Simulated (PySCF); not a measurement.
## Electronic structure of C3H6BrNSi2 in real space

Input file:

```
{"job": {"kind": "uv", "xc": "B3LYP", "basis": "def2-SVPD", "nstates": 8, "ntriplets": 3}, "charge": 0, "multiplicity": 1}
C      3.323058    -0.100778    -0.004790
C      2.155756    -0.019757    -0.283781
Si     0.377570     0.187686    -0.751703
Br     0.391131    -0.085430    -2.997599
C     -0.728772    -1.154507     0.080381
N     -1.593298    -0.209335     0.780939
Si    -1.259184     1.418318     0.352053
H      4.341749    -0.189242     0.244106
H     -0.215840    -1.816337     0.783754
H     -1.296967    -1.786664    -0.610015
H     -2.342850    -0.590128     1.333424
H     -2.294783     2.097521    -0.435149
H     -0.861958     2.249140     1.490652
```

Launched as:

```sh
OMP_NUM_THREADS=1 python probes_run.py task.json out
```

Geometry: GFN2-xTB.

The calculation used PySCF, B3LYP/def2-SVPD, SCF density, gas phase.

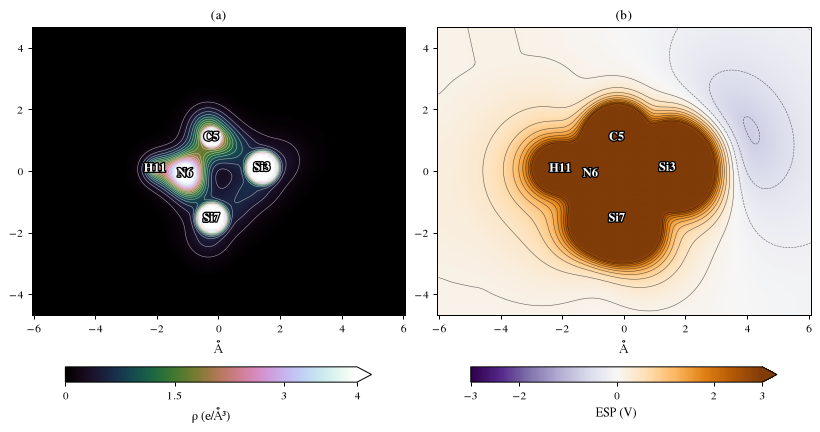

Figure 1. (a) total electron density; (b) molecular electrostatic potential on the plane of atoms C5, N6 and H11.

**Interpret the plot.**

Atoms in the plane: Si, C, N and H. C–N (1.46 Å): ρ at the midpoint is about 1.9 e/Å³. Si–N (1.72 Å): ρ is about 1.1 e/Å³ halfway. Si–Si (2.33 Å): ρ at the midpoint is about 0.61 e/Å³. N–H (1.01 Å): ρ at the midpoint is about 2.8 e/Å³. In this plane, outside the dense part of the molecule, the potential is most negative (−0.7 V) near Br4, which lies off the plane.

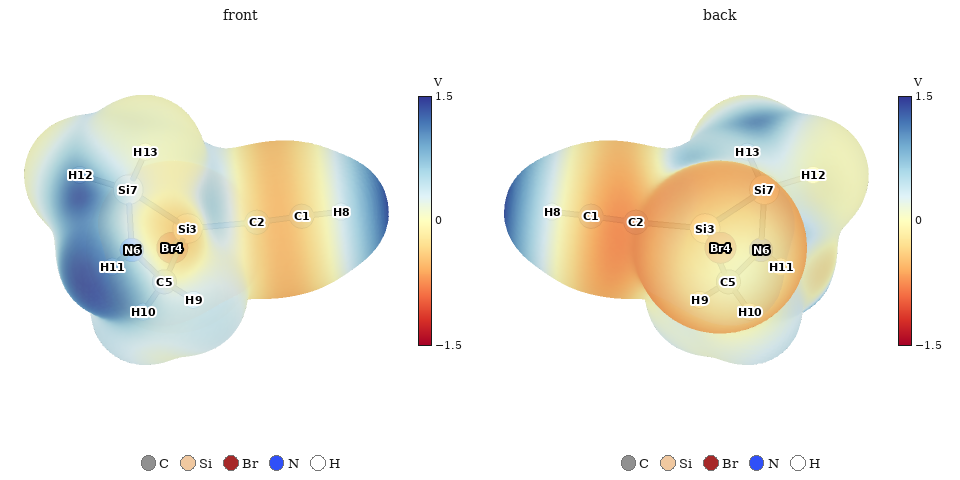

Figure 2. The electrostatic potential painted on the density surface at 0.001 e/bohr³, seen from the front and from behind; red is negative and blue positive.

**Which sites attract a positive test charge, and which a negative one?**

A positive charge is drawn to the negative regions and a negative charge to the positive ones. The most negative region (about −0.7 V) lies over C1, C2 and Br4, the most positive (about +1.4 V) over Si7, H8 and H11.

The TDDFT B3LYP/def2-SVPD run behind this (13 atoms in its input) needed 97 s of wall time on one thread of Arm Neoverse N1, with a peak memory of 0.86 GiB. The host was shared with other jobs.
